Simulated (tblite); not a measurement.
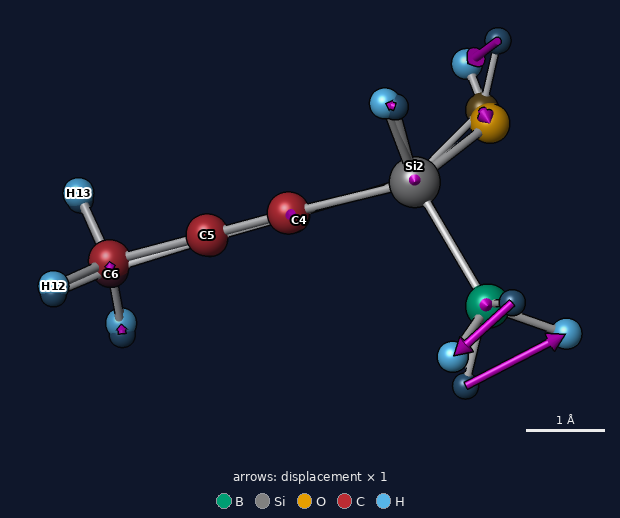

A relaxation of C3H7BOSi. The starting structure is drawn faded, the final one solid; purple arrows show the displacements, at their true length. The two geometries are superimposed by the best rigid fit.

The picture is a ball-and-stick view, seen at a tilt.

Theory: tblite, GFN2-xTB geometry optimisation, gas phase. 

**Which element moves most?**

Hydrogen: up to 1.48 Å, against 0.26 Å for oxygen.

**What did the optimiser do to the structure, and how much energy did it gain?**

An H atom moves most after the best rigid fit: 1.48 Å. By element the largest moves are H 1.48 Å, O 0.26 Å, B 0.15 Å, C 0.12 Å, Si 0.12 Å. Near-neighbour distances that change, for instance: O–Si 1.695 → 1.644 Å, C–H 1.131 → 1.090 Å, B–H 1.202 → 1.168 Å, C–Si 1.833 → 1.865 Å. Bond angles that change, for instance: Si–O–H 109.3° → 121.5°, C–Si–H 110.4° → 102.7°, B–Si–H 111.6° → 118.0°. Among other motions, groups turn about O–Si by about 65°. The energy falls by 9.75 kcal/mol in 158 geometry steps. Cost: 1.4 s on 1 thread of AMD EPYC 7R43 64-Core Processor, with other jobs on the host.
